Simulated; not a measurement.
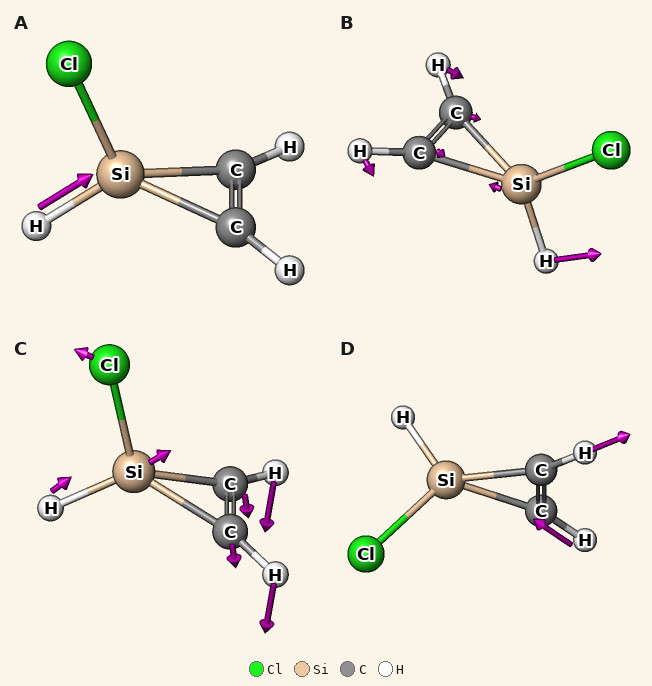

4 normal modes of one molecule or complex, as arrows. Harmonic vibrations computed with RKS PBE0-D4/def2-TZVP at a stationary point of the same level.

Question: Match the panels to the wavenumbers 227 cm⁻¹, 850 cm⁻¹, 2279 cm⁻¹, 3195 cm⁻¹.

Answer: A: 2279 cm⁻¹, Si–H stretching
B: 850 cm⁻¹
C: 227 cm⁻¹, C–Si–Cl bending
D: 3195 cm⁻¹, out-of-phase stretching of 2 C–H bonds

Time and hardware: the PBE0-D4/def2-TZVP vibrational analysis behind this (7 atoms in its input) took 92 s of wall time on 2 threads of Arm Neoverse V1. The host was shared, so the time is rough. The program was a development build.
